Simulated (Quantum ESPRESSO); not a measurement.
**Si3Ge (Pm-3m): what goes wrong in a phonon run**

What do faulty inputs do to a phonon run on Si3Ge (Pm-3m)?

Main program and level: Quantum ESPRESSO 7.5; DFT LDA, scalar-relativistic, plane waves, PseudoDojo norm-conserving pseudopotentials.

The structure was built from a prototype and need not be the compound's stable phase.

### 1. The structure

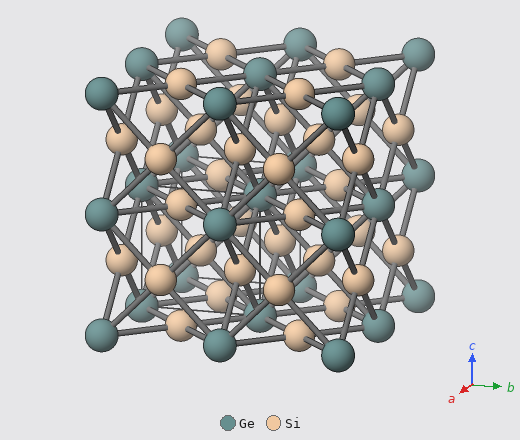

The starting structure, seen slightly off an axis (germanium teal, silicon light orange). 2×2×2 cells are drawn. Some periodic images of atoms are drawn too.

As a file:

```
Ge Si
1.0
     3.92293    0.00000    0.00000
     0.00000    3.92293    0.00000
     0.00000    0.00000    3.92293
Ge Si
1 3
Direct
  0.00000 0.00000 0.00000
  0.00000 0.50000 0.50000
  0.50000 0.00000 0.50000
  0.50000 0.50000 0.00000
```

### 2. Self-consistent run for the response

The response is built on this ground state, so it is converged far tighter than an energy would need. Occupations are smeared.

Input file scf.in:

```
&control
   calculation = 'scf'
   prefix = 'x'
   outdir = './tmp'
   pseudo_dir = './pseudo'
   tprnfor = .true.
   tstress = .true.
/
&system
   ibrav = 1
   celldm(1) = 7.41325692
   nat = 4
   ntyp = 2
   ecutwfc = 70.0
   occupations = 'smearing'
   smearing = 'mv'
   degauss = 0.02
/
&electrons
   conv_thr = 1.0d-12
   mixing_beta = 0.7
   electron_maxstep = 100
/
ATOMIC_SPECIES
 Ge     72.6300  Ge.upf
 Si     28.0850  Si.upf
ATOMIC_POSITIONS crystal
 Ge     0.000000000   0.000000000   0.000000000
 Si     0.000000000   0.500000000   0.500000000
 Si     0.500000000   0.000000000   0.500000000
 Si     0.500000000   0.500000000   0.000000000
K_POINTS automatic
 8 8 8 0 0 0
```

On the command line:

```
OMP_NUM_THREADS=1 mpirun -n 4 pw.x -nk 4 -in scf.in > scf.out
```

Log:

```text
[banners, grids, parts of the stress and lines that vanish by symmetry left out]
Program PWSCF v.7.5
     bravais-lattice index     =            1
     lattice parameter (alat)  =       7.4133  a.u.
[...]
kinetic-energy cutoff     =      70.0000  Ry
     charge density cutoff     =     280.0000  Ry
     scf convergence threshold =      1.0E-12
[...]
Exchange-correlation= SLA  PW   NOGX NOGC
                           (   1   4   0   0   0   0   0)
[...]
48 Sym. Ops., with inversion, found
[...]
number of k points=    35  Marzari-Vanderbilt smearing, width (Ry)=  0.0200
[...]
c_bands:  1 eigenvalues not converged
[...]
End of self-consistent calculation
[...]
the Fermi energy is    11.5534 ev
!    total energy              =    -203.89916599 Ry
[...]
convergence has been achieved in  10 iterations
[...]
atom    1 type  1   force =     0.00000000    0.00000000    0.00000000
     atom    2 type  2   force =     0.00000000    0.00000000    0.00000000
     atom    3 type  2   force =     0.00000000    0.00000000    0.00000000
     atom    4 type  2   force =     0.00000000    0.00000000    0.00000000
     Total force =     0.000000     Total SCF correction =     0.000000
[...]
total   stress  (Ry/bohr**3)                   (kbar)     P=       -0.22
[...]
XML data file, charge density, pseudopotentials, collected wavefunctions

   JOB DONE.
```

It took 9.8 s on 4 MPI ranks of Arm Neoverse V2, shared host; 39 s of CPU time.

Numbers from this step:

| Property | Result |
| --- | --- |
| volume per atom | 15.09 Å³ |
| pressure | -0.02200 GPa |
| gap on the k-mesh | 0 eV |

The cell stands at -0.022 GPa, close enough for phonons.

### 3. Zone-centre response

At q = 0 one unit cell holds all displacements; symmetry groups them into irreducible representations that are solved one by one. With smeared occupations no response to a homogeneous field can be asked.

Input file ph.in:

```
phonons
&inputph
   prefix = 'x'
   outdir = './tmp'
   fildyn = 'g.dyn'
   tr2_ph = 1.0d-18
   alpha_mix(1) = 0.4
   nmix_ph = 8
/
0.000000000000 0.000000000000 0.000000000000
```

On the command line:

```
OMP_NUM_THREADS=1 mpirun -n 4 ph.x -nk 4 -in ph.in > ph.out
```

Log:

```text
[banners, grids, parts of the stress and lines that vanish by symmetry left out]
[banner, memory and clock lines left out]
Program PHONON v.7.5

     ./tmp/x.save/

     IMPORTANT: XC functional enforced from input :
     Exchange-correlation= PW
                           (   1   4   0   0   0   0   0)
     Any further DFT definition will be discarded
     Please, verify this is what you really want

     G-vector sticks info

     Reading collected, re-writing distributed wavefunctions in ./tmp/

     Number and degeneracy of irreps per q-point
       N         xq(1)         xq(2)         xq(3)   N irreps
       1   0.000000000   0.000000000   0.000000000       4
        3   3   3   3

     Calculation of q =    0.0000000   0.0000000   0.0000000

     phonons

     bravais-lattice index     =            1
     lattice parameter (alat)  =       7.4133  a.u.
     unit-cell volume          =     407.4058 (a.u.)^3
     number of atoms/cell      =            4
     number of atomic types    =            2
     kinetic-energy cut-off    =      70.0000  Ry
     charge density cut-off    =     280.0000  Ry
     convergence threshold     =      1.0E-18
     beta                      =       0.4000
     number of iterations used =            8
     Exchange-correlation= PW
                           (   1   4   0   0   0   0   0)

     celldm(1)=    7.41326  celldm(2)=    0.00000  celldm(3)=    0.00000
     celldm(4)=    0.00000  celldm(5)=    0.00000  celldm(6)=    0.00000

     crystal axes: (cart. coord. in units of alat)
               a(1) = (  1.0000  0.0000  0.0000 )
               a(2) = (  0.0000  1.0000  0.0000 )
               a(3) = (  0.0000  0.0000  1.0000 )

     reciprocal axes: (cart. coord. in units 2 pi/alat)
               b(1) = (  1.0000  0.0000  0.0000 )
               b(2) = (  0.0000  1.0000  0.0000 )
               b(3) = (  0.0000  0.0000  1.0000 )

     Atoms inside the unit cell:

     Cartesian axes

     site n.  atom      mass           positions (alat units)
        1  Ge     72.6300   tau(    1) = (    0.00000    0.00000    0.00000  )
        2  Si     28.0850   tau(    2) = (    0.00000    0.50000    0.50000  )
        3  Si     28.0850   tau(    3) = (    0.50000    0.00000    0.50000  )
        4  Si     28.0850   tau(    4) = (    0.50000    0.50000    0.00000  )

     Computing dynamical matrix for
                    q = (   0.0000000   0.0000000   0.0000000 )

     49 Sym.Ops. (with q -> -q+G )

     G cutoff =  389.7772  (  32231 G-vectors)     FFT grid: ( 40, 40, 40)

     number of k points=    35  Marzari-Vanderbilt smearing, width (Ry)=  0.0200
                       cart. coord. in units 2pi/alat
        k(    1) = (   0.0000000   0.0000000   0.0000000), wk =   0.0039062
        k(    2) = (   0.0000000   0.0000000   0.1250000), wk =   0.0234375
        k(    3) = (   0.0000000   0.0000000   0.2500000), wk =   0.0234375
        [... further k-points left out ...]

     PseudoPot. # 1 for Ge read from file:
     ./pseudo/Ge.upf
     Pseudo is Norm-conserving + core correction, Zval = 14.0
     Using radial grid of 1524 points,  6 beta functions with:
                l(1) =   0
                l(2) =   0
                l(3) =   1
                l(4) =   1
                l(5) =   2
                l(6) =   2

     PseudoPot. # 2 for Si read from file:
     ./pseudo/Si.upf
     Pseudo is Norm-conserving + core correction, Zval =  4.0
     Using radial grid of 1510 points,  6 beta functions with:
                l(1) =   0
                l(2) =   0
                l(3) =   1
                l(4) =   1
                l(5) =   2
                l(6) =   2

     Mode symmetry, O_h (m-3m)  point group:

     Atomic displacements:
     There are    4 irreducible representations

     Representation     1      3 modes -  To be done

     Representation     2      3 modes -  To be done

     Representation     3      3 modes -  To be done

     Representation     4      3 modes -  To be done

     Alpha used in Ewald sum =   2.7000

     Representation #   1 modes #   1   2   3

     Self-consistent Calculation
      iter #   1   av.it.:   5.6
      thresh= 1.000E-02 alpha_mix =  0.400 |ddv_scf|^2 =  1.786E-07
      iter #   2   av.it.:  14.2
      thresh= 4.227E-05 alpha_mix =  0.400 |ddv_scf|^2 =  2.497E-09
      iter #   3   av.it.:  14.9
      thresh= 4.997E-06 alpha_mix =  0.400 |ddv_scf|^2 =  2.050E-10
      iter #   4   av.it.:  14.8
      thresh= 1.432E-06 alpha_mix =  0.400 |ddv_scf|^2 =  1.973E-11
      iter #   5   av.it.:  14.6
      thresh= 4.442E-07 alpha_mix =  0.400 |ddv_scf|^2 =  2.002E-13
      iter #   6   av.it.:  15.1
      thresh= 4.474E-08 alpha_mix =  0.400 |ddv_scf|^2 =  1.382E-14
      iter #   7   av.it.:  15.5
      thresh= 1.176E-08 alpha_mix =  0.400 |ddv_scf|^2 =  2.695E-16
      iter #   8   av.it.:  15.2
      thresh= 1.642E-09 alpha_mix =  0.400 |ddv_scf|^2 =  4.095E-18
      iter #   9   av.it.:  14.6
      thresh= 2.024E-10 alpha_mix =  0.400 |ddv_scf|^2 =  2.936E-19

     End of self-consistent calculation

     Convergence has been achieved

     Representation #   2 modes #   4   5   6

     Self-consistent Calculation
      iter #   1   av.it.:   4.2
      thresh= 1.000E-02 alpha_mix =  0.400 |ddv_scf|^2 =  4.262E-08
      iter #   2   av.it.:  13.9
      thresh= 2.064E-05 alpha_mix =  0.400 |ddv_scf|^2 =  9.110E-10
      iter #   3   av.it.:  14.7
      thresh= 3.018E-06 alpha_mix =  0.400 |ddv_scf|^2 =  1.576E-10
      iter #   4   av.it.:  14.0
      thresh= 1.255E-06 alpha_mix =  0.400 |ddv_scf|^2 =  1.480E-11
      iter #   5   av.it.:  14.8
      thresh= 3.846E-07 alpha_mix =  0.400 |ddv_scf|^2 =  6.844E-14
[...]
End of self-consistent calculation

     Convergence has been achieved

     Representation #   3 modes #   7   8   9

     Self-consistent Calculation
[...]
End of self-consistent calculation

     Convergence has been achieved

     Representation #   4 modes #  10  11  12

     Self-consistent Calculation
[...]
iter #   2   av.it.:  13.6
      thresh= 6.884E-06 alpha_mix =  0.400 |ddv_scf|^2 =  7.907E-10
      iter #   3   av.it.:  14.1
      thresh= 2.812E-06 alpha_mix =  0.400 |ddv_scf|^2 =  4.421E-11
      iter #   4   av.it.:  14.3
      thresh= 6.649E-07 alpha_mix =  0.400 |ddv_scf|^2 =  5.166E-14
      iter #   5   av.it.:  14.7
      thresh= 2.273E-08 alpha_mix =  0.400 |ddv_scf|^2 =  1.143E-14
      iter #   6   av.it.:  15.3
      thresh= 1.069E-08 alpha_mix =  0.400 |ddv_scf|^2 =  1.708E-17
      iter #   7   av.it.:  15.4
      thresh= 4.133E-10 alpha_mix =  0.400 |ddv_scf|^2 =  2.264E-18
      iter #   8   av.it.:  15.8
      thresh= 1.505E-10 alpha_mix =  0.400 |ddv_scf|^2 =  1.172E-20

     End of self-consistent calculation

     Convergence has been achieved

     Number of q in the star =    1
     List of q in the star:
          1   0.000000000   0.000000000   0.000000000

     Diagonalizing the dynamical matrix

     q = (    0.000000000   0.000000000   0.000000000 )

 **************************************************************************
     freq (    1) =      -4.031469 [THz] =    -134.475326 [cm-1]
     freq (    2) =      -4.031469 [THz] =    -134.475326 [cm-1]
     freq (    3) =      -4.031469 [THz] =    -134.475326 [cm-1]
     freq (    4) =      -2.858824 [THz] =     -95.360102 [cm-1]
     freq (    5) =      -2.858824 [THz] =     -95.360102 [cm-1]
     freq (    6) =      -2.858824 [THz] =     -95.360102 [cm-1]
     freq (    7) =       0.037159 [THz] =       1.239479 [cm-1]
     freq (    8) =       0.037159 [THz] =       1.239479 [cm-1]
     freq (    9) =       0.037159 [THz] =       1.239479 [cm-1]
     freq (   10) =       5.025678 [THz] =     167.638580 [cm-1]
     freq (   11) =       5.025678 [THz] =     167.638580 [cm-1]
     freq (   12) =       5.025678 [THz] =     167.638580 [cm-1]
 **************************************************************************

     Mode symmetry, O_h (m-3m)  point group:

     freq (   1-   3) =       -134.5  [cm-1]   --> T_1u G_15  G_4- I
     freq (   4-   6) =        -95.4  [cm-1]   --> T_2u G_25  G_5-
     freq (   7-   9) =          1.2  [cm-1]   --> T_1u G_15  G_4- I
     freq (  10-  12) =        167.6  [cm-1]   --> T_1u G_15  G_4- I
```

Elapsed: 4.9 min, on 4 MPI ranks.

Numbers from this step:

| Property | Result |
| --- | --- |
| largest acoustic frequency at the zone centre before the sum rule | 1.24 cm⁻¹ |
| highest optical zone-centre mode (no LO-TO term) | 167.6 cm⁻¹ |
| lowest optical zone-centre mode | -134.5 cm⁻¹ |

The acoustic modes at Γ come out as far as 1.2 cm⁻¹ from zero, where they should vanish, a small numerical error. The lowest optical mode is imaginary, 134i cm⁻¹, an instability at this level and on this k mesh.

### 4. Self-consistent run for the response: a cutoff far too low

Changes to scf.in since step 2:

```diff
@@ -13,3 +13,3 @@
    ntyp = 2
-   ecutwfc = 70.0
+   ecutwfc = 14.0
    occupations = 'smearing'
@@ -19,5 +19,5 @@
 &electrons
-   conv_thr = 1.0d-12
+   conv_thr = 1.0d-10
    mixing_beta = 0.7
-   electron_maxstep = 100
+   electron_maxstep = 60
 /
```

On the command line:

```
OMP_NUM_THREADS=1 mpirun -n 4 pw.x -nk 4 -in scf.in > scf.out
```

Log:

```text
[banners, grids, parts of the stress and lines that vanish by symmetry left out]
[banner, memory and clock lines left out]
Program PWSCF v.7.5

[...]
kinetic-energy cutoff     =      14.0000  Ry
     charge density cutoff     =      56.0000  Ry
     scf convergence threshold =      1.0E-10
[...]
Exchange-correlation= SLA  PW   NOGX NOGC
                           (   1   4   0   0   0   0   0)
[...]
48 Sym. Ops., with inversion, found
[...]
number of k points=    35  Marzari-Vanderbilt smearing, width (Ry)=  0.0200
[...]
End of self-consistent calculation
[...]
the Fermi energy is    11.1167 ev
!    total energy              =    -165.16410127 Ry
[...]
convergence has been achieved in  25 iterations
[...]
atom    1 type  1   force =     0.00000000    0.00000000    0.00000000
     atom    2 type  2   force =     0.00000000    0.00000000    0.00000000
     atom    3 type  2   force =     0.00000000    0.00000000    0.00000000
     atom    4 type  2   force =     0.00000000    0.00000000    0.00000000
     Total force =     0.000000     Total SCF correction =     0.000000
[...]
total   stress  (Ry/bohr**3)                   (kbar)     P=    -7205.34
[...]
XML data file, charge density, pseudopotentials, collected wavefunctions
```

It took 2.9 s on 4 MPI ranks; 11 s of CPU time.

The program raised no error, yet the settings are not those of a careful run.

The fault: a cutoff far too low; the pressure is -720.5 GPa against -0.02200 GPa in the sound run.

The basis can't describe the potentials; the cutoff belongs at or above the value recommended for the files.

(Continued in part 2 of 2.)

[Host names and launcher messages were left out of these logs when they were recorded.]

[Logs are printed without paths, hosts, clocks, repeated set-up lines and the standing remarks that a program may print on its own settings, such as how far it seeks lower states.]

[Hosts, paths, dates, database ids (printed as entryN), source tags and the programs' standing remarks are cut or masked in the printed files.]
